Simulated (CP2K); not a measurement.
# Maleic anhydride: bond lengths and angles

Maleic anhydride (C₄H₂O₃), its geometry optimised with PBE in CP2K. Hydrogen atoms carry no label.

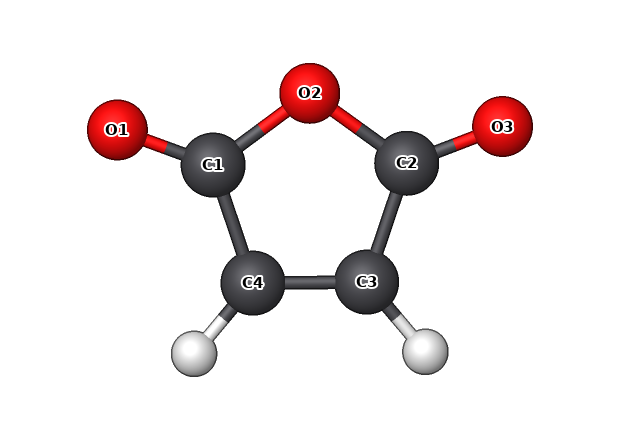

All atoms other than hydrogen lie in one plane, to within 0.01 Å. Among the bonds without hydrogen the shortest is an O–C bond with 1.207 Å, the longest a C–C bond with 1.487 Å. As a rule a carbon–carbon single bond measures about 1.54 Å, a double bond 1.34 Å and a triple bond 1.20 Å, so the lengths tell the bonds apart.

| bond | length (Å) |
| --- | --- |
| O1–C1 | 1.207 |
| C1–O2 | 1.417 |
| C1–C4 | 1.486 |
| O2–C2 | 1.420 |
| C2–O3 | 1.207 |
| C2–C3 | 1.487 |
| C3–C4 | 1.340 |

| angle | degrees |
| --- | --- |
| O1–C1–O2 | 122.7 |
| O1–C1–C4 | 129.2 |
| O2–C1–C4 | 108.1 |
| C1–O2–C2 | 107.1 |
| O2–C2–O3 | 122.9 |
| O2–C2–C3 | 107.9 |
| O3–C2–C3 | 129.2 |
| C2–C3–C4 | 108.5 |
| C1–C4–C3 | 108.5 |

Measured cost: 5 min on 4 threads of Arm Neoverse N1, shared host (CP2K, relaxation, PBE, C4H2O3, 9 atoms, basis TZV2P-MOLOPT).
